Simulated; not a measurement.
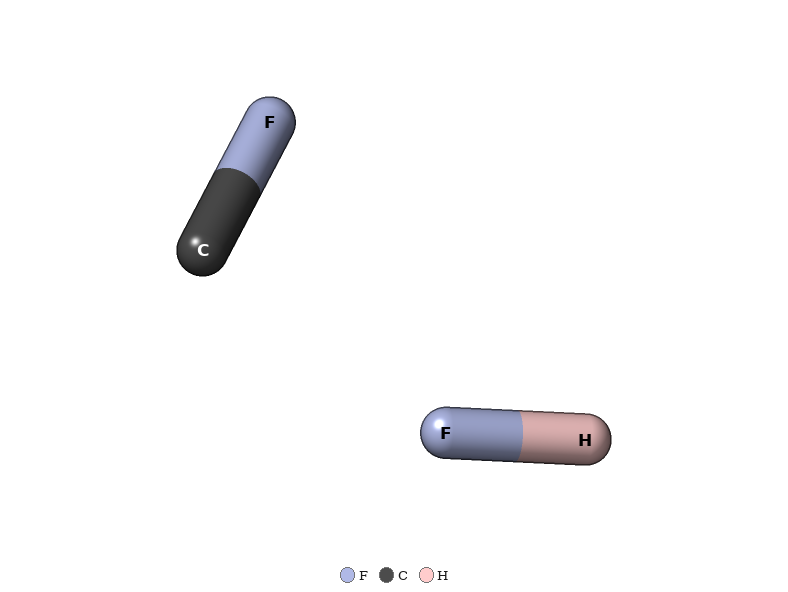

Charge +1, singlet. The computed structure is the end point of a PBE0-D4/def2-TZVP optimisation. No frequency run is at hand to confirm it as a minimum. Method: RKS PBE0-D4/def2-TZVPP.

Estimate the HOMO energy (Kohn–Sham orbital).

Answer. −18.88 eV.

Give the LUMO energy (Kohn–Sham orbital) at this level.

Answer. −11.12 eV.

The PBE0-D4/def2-TZVPP run behind this (4 atoms in its input) took 0.55 s (wall time) on 2 threads of Arm Neoverse V2. The host was shared, and the program was a development build.
